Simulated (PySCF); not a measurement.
# Cl2H9N3Ta (+2): ligand-field states

Wanted: ligand-field states for Cl2H9N3Ta (+2).

Programs: PySCF 2.14.0, with routines of our own; each step states its level. All values are computed. Atoms count from 0.

### 1 The system as given

15 atoms, charge 2, states of the metal's open shell are computed; geometry from: model geometry, bond lengths from ionic radii.

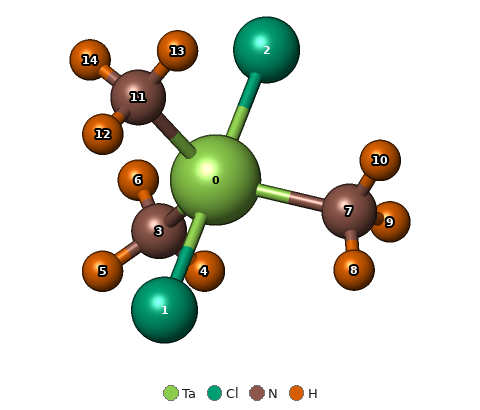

The starting geometry (tantalum green, chlorine teal, nitrogen brown, hydrogen orange); sticks join atoms by distance alone.

### 2 Ligand-field states: state-averaged CASSCF

Job settings and geometry (Å):

```
{"job": {"kind": "lf", "basis": {"metal": "x2c-TZVPall", "ligand": "x2c-SVPall"}, "nevpt": true}, "charge": 2, "metal": "Ta", "open_shell": "d1"}
Ta     0.000000     0.000000     0.000000
Cl     0.000000     0.000000     2.330000
Cl     0.000000     0.000000    -2.330000
N      2.050000     0.000000     0.000000
H      2.440337     0.942357     0.000000
H      2.440337    -0.471179     0.816105
H      2.440337    -0.471179    -0.816105
N     -1.025000     1.775352     0.000000
H     -1.220169     2.113394     0.942357
H     -0.513401     2.521447    -0.471179
H     -1.926936     1.705341    -0.471179
N     -1.025000    -1.775352     0.000000
H     -1.220169    -2.113394     0.942357
H     -1.926936    -1.705341    -0.471179
H     -0.513401    -2.521447    -0.471179
```

Method: state-averaged CASSCF of the metal d shell, SC-NEVPT2 on the averaged canonical orbitals, state-interaction spin-orbit coupling.

The run is started by

```
$ OMP_NUM_THREADS=1 python lf_run.py task.json out
```

This one command runs all jobs of the session in turn.

Log, cut to the lines that bear on the results:

```text
basis functions 204, electrons 135, active (1e, 5o)
stage 1: DIIS on the effective Fock matrix, level shift 0.30
cycle   1  E = -16688.2013127960  dE = -1.669e+04  max|g| = 2.087e+00
cycle   2  E = -16690.3817494717  dE = -2.180e+00  max|g| = 1.050e+00
cycle   3  E = -16689.5200195925  dE =  8.617e-01  max|g| = 1.529e+00
cycle   4  E = -16691.4547503619  dE = -1.935e+00  max|g| = 1.131e-01
cycle   5  E = -16691.4835845225  dE = -2.883e-02  max|g| = 4.117e-02
cycle   6  E = -16691.4890055710  dE = -5.421e-03  max|g| = 2.307e-02
cycle   7  E = -16691.4905172591  dE = -1.512e-03  max|g| = 1.265e-02
cycle   8  E = -16691.4909595219  dE = -4.423e-04  max|g| = 9.127e-03
cycle   9  E = -16691.4910944954  dE = -1.350e-04  max|g| = 5.444e-03
cycle  10  E = -16691.4911362267  dE = -4.173e-05  max|g| = 3.443e-03
[... 4 cycles left out ...]
cycle  15  E = -16691.4911525749  dE = -9.497e-08  max|g| = 2.764e-04
cycle  16  E = -16691.4911526123  dE = -3.739e-08  max|g| = 1.707e-04
cycle  17  E = -16691.4911526296  dE = -1.730e-08  max|g| = 1.210e-04
cycle  18  E = -16691.4911526377  dE = -8.113e-09  max|g| = 7.841e-05
cycle  19  E = -16691.4911526412  dE = -3.474e-09  max|g| = 5.048e-05
cycle  20  E = -16691.4911526427  dE = -1.568e-09  max|g| = 3.320e-05
cycle  21  E = -16691.4911526434  dE = -6.949e-10  max|g| = 2.236e-05
cycle  22  E = -16691.4911526438  dE = -3.565e-10  max|g| = 1.544e-05
cycle  23  E = -16691.4911526439  dE = -1.419e-10  max|g| = 1.053e-05
cycle  24  E = -16691.4911526440  dE = -6.548e-11  max|g| = 6.968e-06
converged average energy = -16691.4911526440

 mult deg   label        CASSCF/cm-1   NEVPT2/cm-1
   2   1   2D                  0.0           0.0
   2   1   2D                183.2         214.0
   2   1   2D               7239.7        5814.3
   2   1   2D               7622.1        6279.3
   2   1   2D              34322.2       32242.2

spin-orbit levels / cm-1
      0.00  x2  2D 0.56 2D 0.43
   1459.88  x2  2D 0.49 2D 0.37 2D 0.07
   6769.25  x2  2D 0.58 2D 0.29 2D 0.07
   8187.70  x2  2D 0.65 2D 0.35
  33462.23  x2  2D 1.00
```

It took 67 s on 1 thread of Arm Neoverse N1, shared host; peak memory 0.61 GiB.

Warnings kept with the result: an active orbital is not mainly the metal shell; spin Hamiltonian not valid, low-lying orbital states.

An active orbital is only 58 % metal, under the run's own bar for a metal shell, so levels, ζ, ground spin and magnetism of this run may not be those of the metal's shell and are not read here.

### 3 Ligand-field states: state-averaged CASSCF (freeze False)

Settings changed since step 2:

```diff
@@ -1,2 +1,2 @@
-{"job": {"kind": "lf", "basis": {"metal": "x2c-TZVPall", "ligand": "x2c-SVPall"}, "nevpt": true}, "charge": 2, "metal": "Ta", "open_shell": "d1"}
+{"job": {"kind": "lf", "basis": {"metal": "x2c-TZVPall", "ligand": "x2c-SVPall"}, "nevpt": true, "freeze": false}, "charge": 2, "metal": "Ta", "open_shell": "d1"}
 Ta     0.000000     0.000000     0.000000
```

Method: state-averaged CASSCF of the metal d shell, SC-NEVPT2 on the averaged canonical orbitals, state-interaction spin-orbit coupling.

Log, cut to the lines that bear on the results:

```text
basis functions 204, electrons 135, active (1e, 5o)
stage 1: DIIS on the effective Fock matrix, level shift 0.30
cycle   1  E = -16688.2013127960  dE = -1.669e+04  max|g| = 2.087e+00
cycle   2  E = -16690.3817494717  dE = -2.180e+00  max|g| = 1.050e+00
cycle   3  E = -16689.5200195925  dE =  8.617e-01  max|g| = 1.529e+00
cycle   4  E = -16691.4547503619  dE = -1.935e+00  max|g| = 1.131e-01
cycle   5  E = -16691.4835845225  dE = -2.883e-02  max|g| = 4.117e-02
cycle   6  E = -16691.4890055710  dE = -5.421e-03  max|g| = 2.307e-02
cycle   7  E = -16691.4905172591  dE = -1.512e-03  max|g| = 1.265e-02
cycle   8  E = -16691.4909595219  dE = -4.423e-04  max|g| = 9.127e-03
cycle   9  E = -16691.4910944954  dE = -1.350e-04  max|g| = 5.444e-03
cycle  10  E = -16691.4911362267  dE = -4.173e-05  max|g| = 3.443e-03
[... 4 cycles left out ...]
cycle  15  E = -16691.4911525749  dE = -9.497e-08  max|g| = 2.764e-04
cycle  16  E = -16691.4911526123  dE = -3.739e-08  max|g| = 1.707e-04
cycle  17  E = -16691.4911526296  dE = -1.730e-08  max|g| = 1.210e-04
cycle  18  E = -16691.4911526377  dE = -8.113e-09  max|g| = 7.841e-05
cycle  19  E = -16691.4911526412  dE = -3.474e-09  max|g| = 5.048e-05
cycle  20  E = -16691.4911526427  dE = -1.568e-09  max|g| = 3.320e-05
cycle  21  E = -16691.4911526434  dE = -6.949e-10  max|g| = 2.236e-05
cycle  22  E = -16691.4911526438  dE = -3.565e-10  max|g| = 1.544e-05
cycle  23  E = -16691.4911526439  dE = -1.419e-10  max|g| = 1.053e-05
cycle  24  E = -16691.4911526440  dE = -6.548e-11  max|g| = 6.968e-06
converged average energy = -16691.4911526440

 mult deg   label        CASSCF/cm-1   NEVPT2/cm-1
   2   1   2D                  0.0           0.0
   2   1   2D                183.2         216.0
   2   1   2D               7239.7        5788.2
   2   1   2D               7622.1        6256.1
   2   1   2D              34322.2       32215.0

spin-orbit levels / cm-1
      0.00  x2  2D 0.56 2D 0.43
   1456.74  x2  2D 0.49 2D 0.37 2D 0.07
   6746.92  x2  2D 0.58 2D 0.29 2D 0.07
   8162.80  x2  2D 0.65 2D 0.35
  33434.37  x2  2D 1.00
```

Run time: 63 s. Hardware: 1 thread of Arm Neoverse N1, shared host; peak memory 0.65 GiB.

Warnings kept with the result: an active orbital is not mainly the metal shell; spin Hamiltonian not valid, low-lying orbital states.

An active orbital is only 58 % metal, under the run's own bar for a metal shell, so levels, ζ, ground spin and magnetism of this run may not be those of the metal's shell and are not read here.

### 4 Ligand-field states: state-averaged CASSCF (pick energy order)

Settings changed since step 3:

```diff
@@ -1,2 +1,2 @@
-{"job": {"kind": "lf", "basis": {"metal": "x2c-TZVPall", "ligand": "x2c-SVPall"}, "nevpt": true, "freeze": false}, "charge": 2, "metal": "Ta", "open_shell": "d1"}
+{"job": {"kind": "lf", "basis": {"metal": "x2c-TZVPall", "ligand": "x2c-SVPall"}, "nevpt": true, "max_cycle": 79, "pick": "energy order"}, "charge": 2, "metal": "Ta", "open_shell": "d1"}
 Ta     0.000000     0.000000     0.000000
```

Method: state-averaged CASSCF of the metal d shell, SC-NEVPT2 on the averaged canonical orbitals, state-interaction spin-orbit coupling.

Log, cut to the lines that bear on the results:

```text
basis functions 204, electrons 135, active (1e, 5o)
stage 1: DIIS on the effective Fock matrix, level shift 0.30
cycle   1  E = -16689.6115000976  dE = -1.669e+04  max|g| = 2.069e+00
cycle   2  E = -16690.8423299722  dE = -1.231e+00  max|g| = 9.606e-01
cycle   3  E = -16690.9810147800  dE = -1.387e-01  max|g| = 9.044e-01
cycle   4  E = -16691.4689828475  dE = -4.880e-01  max|g| = 1.136e-01
cycle   5  E = -16691.4863763795  dE = -1.739e-02  max|g| = 3.631e-02
cycle   6  E = -16691.4893419526  dE = -2.966e-03  max|g| = 2.569e-02
cycle   7  E = -16691.4904272340  dE = -1.085e-03  max|g| = 1.230e-02
cycle   8  E = -16691.4908207089  dE = -3.935e-04  max|g| = 7.074e-03
cycle   9  E = -16691.4909768483  dE = -1.561e-04  max|g| = 5.790e-03
cycle  10  E = -16691.4910572789  dE = -8.043e-05  max|g| = 3.327e-03
[... 4 cycles left out ...]
cycle  15  E = -16691.4911499456  dE = -3.797e-06  max|g| = 4.868e-04
cycle  16  E = -16691.4911518934  dE = -1.948e-06  max|g| = 3.142e-04
cycle  17  E = -16691.4911524537  dE = -5.603e-07  max|g| = 2.002e-04
cycle  18  E = -16691.4911525949  dE = -1.412e-07  max|g| = 1.173e-04
cycle  19  E = -16691.4911526310  dE = -3.605e-08  max|g| = 7.125e-05
cycle  20  E = -16691.4911526402  dE = -9.200e-09  max|g| = 4.630e-05
cycle  21  E = -16691.4911526425  dE = -2.296e-09  max|g| = 2.853e-05
cycle  22  E = -16691.4911526429  dE = -4.766e-10  max|g| = 1.713e-05
cycle  23  E = -16691.4911526435  dE = -5.311e-10  max|g| = 1.000e-05
cycle  24  E = -16691.4911526438  dE = -3.383e-10  max|g| = 6.075e-06
converged average energy = -16691.4911526438

 mult deg   label        CASSCF/cm-1   NEVPT2/cm-1
   2   1   2D                  0.0           0.0
   2   1   2D                183.1         213.9
   2   1   2D               7239.7        5814.2
   2   1   2D               7622.1        6279.2
   2   1   2D              34322.2       32243.5

spin-orbit levels / cm-1
      0.00  x2  2D 0.56 2D 0.43
   1459.86  x2  2D 0.49 2D 0.37 2D 0.07
   6769.18  x2  2D 0.58 2D 0.29 2D 0.07
   8187.59  x2  2D 0.65 2D 0.35
  33463.55  x2  2D 1.00
```

Wall time 58 s (1 thread of Arm Neoverse N1, shared host); peak memory 0.61 GiB.

These settings were drawn to be risky; the run ended normally, but its values are left out of the summary.

### 5 What came out

| quantity | value |
| --- | --- |
| ligand-field states | no level gives a usable value |

**Reading.** Steps 2, 3 are set aside: its active space failed the test for the metal's shell.
